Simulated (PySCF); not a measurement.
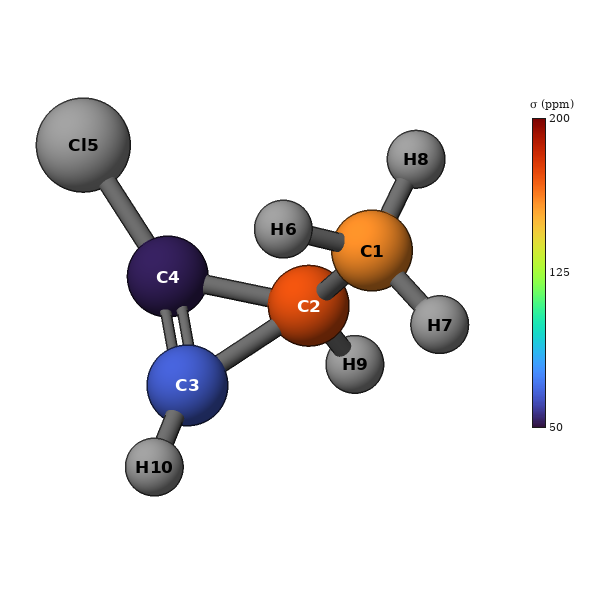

Atoms are coloured by their isotropic NMR shieldings (C only, the others grey). Geometry: a frame of a GFN2-xTB molecular-dynamics simulation, not a minimum. Method: GIAO PBE0/pcSseg-1 NMR shielding, non-relativistic, gas phase (PySCF 2.14.0).

List the isotropic NMR shieldings of the C atoms.

```csv
atom,σ (ppm)
C1,159.1
C2,171.8
C3,66.7
C4,53.0
```

Time and hardware: the PBE0/pcSseg-1 NMR shielding run behind this (10 atoms in its input) took 19 s of wall time on one thread (processor not recorded).
